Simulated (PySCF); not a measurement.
**C$_{6}$H$_{13}$NOSi: density, localisation and related maps**

```yaml
atoms:
  - { symbol: C, position_ang: [-0.8467, -1.4604, -1.6464] }
  - { symbol: C, position_ang: [-0.8877, -1.2454, -0.1341] }
  - { symbol: O, position_ang: [-2.2210, -0.9813, 0.2285] }
  - { symbol: C, position_ang: [0.0351, -0.0825, 0.2215] }
  - { symbol: N, position_ang: [-0.3559, 1.1019, 0.3597] }
  - { symbol: Si, position_ang: [-1.8714, 1.8956, 0.1908] }
  - { symbol: C, position_ang: [1.4606, -0.4244, 0.3813] }
  - { symbol: C, position_ang: [2.2830, 0.3702, 1.3690] }
  - { symbol: C, position_ang: [2.4878, 0.5809, -0.0861] }
  - { symbol: H, position_ang: [-1.5192, -2.2699, -1.9180] }
  - { symbol: H, position_ang: [0.1627, -1.7019, -1.9676] }
  - { symbol: H, position_ang: [-1.1763, -0.5510, -2.1417] }
  - { symbol: H, position_ang: [-0.5313, -2.1546, 0.3791] }
  - { symbol: H, position_ang: [-2.2670, -0.8193, 1.1761] }
  - { symbol: H, position_ang: [-1.4230, 3.2508, -0.1458] }
  - { symbol: H, position_ang: [-2.4975, 1.8650, 1.5174] }
  - { symbol: H, position_ang: [-2.8189, 1.4476, -0.8276] }
  - { symbol: H, position_ang: [1.6997, -1.4740, 0.2631] }
  - { symbol: H, position_ang: [3.0354, -0.1574, 1.9353] }
  - { symbol: H, position_ang: [1.7572, 1.1373, 1.9157] }
  - { symbol: H, position_ang: [2.0983, 1.4890, -0.5191] }
  - { symbol: H, position_ang: [3.3855, 0.2032, -0.5518] }
```

Geometry: GFN2-xTB.

Method: PBE0/pcSseg-1, SCF density, gas phase, non-relativistic (PySCF 2.14.0).

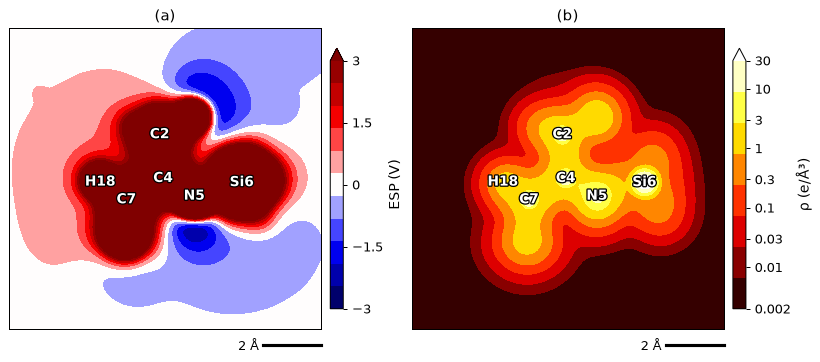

Figure 1. (a) electrostatic potential; (b) electron density on the plane of atoms C2, C4 and C7.

What do the fields say about this system?

Answer.
- The section cuts through C, N, Si and H sites.
- C–N (1.25 Å): ρ is about 2.8 e/Å³ halfway.
- C–C (1.47 Å): ρ at the midpoint is about 1.8 e/Å³.
- Si–N (1.72 Å): the density is about 1.1 e/Å³ at the midpoint.
- C–C (1.53 Å): ρ at the midpoint is about 1.7 e/Å³.
- C–H (1.08 Å): ρ at the midpoint is about 2 e/Å³.
- In this plane, outside the dense part of the molecule, the potential is most negative (−2.4 V) near N5.

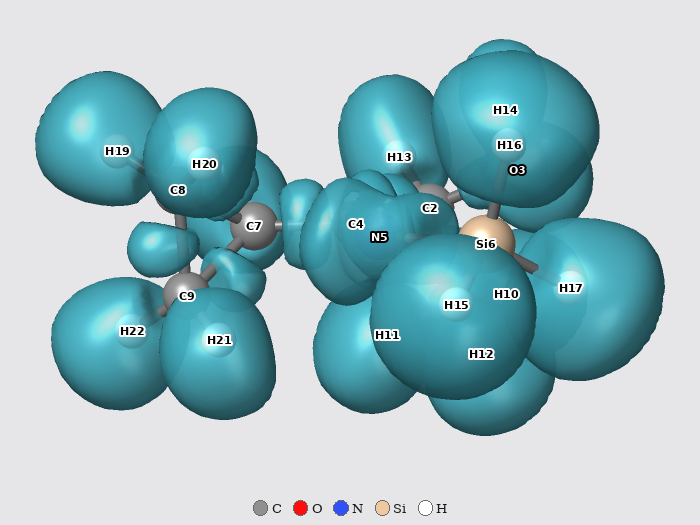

Figure 2. Isosurface of the electron localisation function at 0.75 (cyan), seen from one side. Core shells and regions of very low density are left out.

Identify the bonds, lone pairs and shells in this picture.

Answer. The ELF exceeds this value in six regions between bonded C–C atoms (shared pairs), twelve regions around hydrogen nuclei, one region on N in which the atom's valence shell and bonds are merged and one joined region spread over several atoms (H, O), in which their bonds and any lone pairs are merged.


C–N (1.25 Å): the ELF peaks at about 0.90 between the atoms (a multiple bond). C–O (1.41 Å): the ELF peaks at about 0.90 between the atoms, as expected for a polar covalent bond.

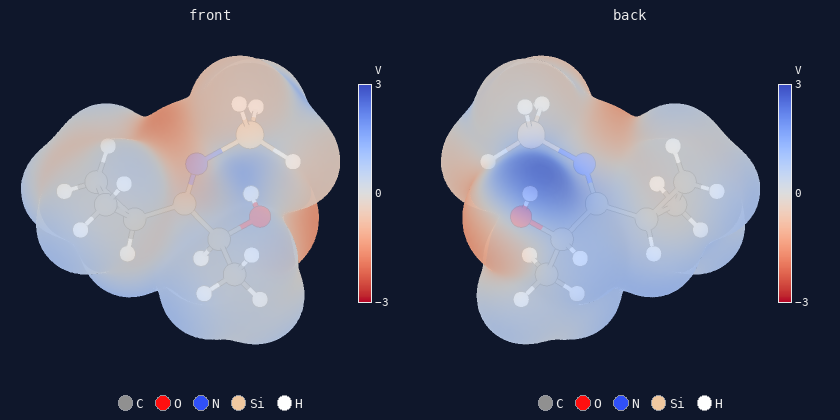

Figure 3. The molecular electrostatic potential painted on the density surface at 0.002 e/bohr³, seen from the front and from behind; the colour scale runs from red (negative) to blue (positive).

Which sites attract a positive test charge, and which a negative one?

Answer. A positive charge is drawn to the negative regions and a negative charge to the positive ones. The most negative region (about −1.5 V) lies over O3 and N5, the most positive (about +2.3 V) over H14.

What dipole moment does the calculation give?

Answer. Its dipole moment is 2.81 D.

The PBE0/pcSseg-1 NMR shielding run behind this (22 atoms in its input) took 1.9 min of wall time on one thread of Arm Neoverse N1, with a peak memory of 1 GiB. The host was shared with other jobs, which can slow a run.
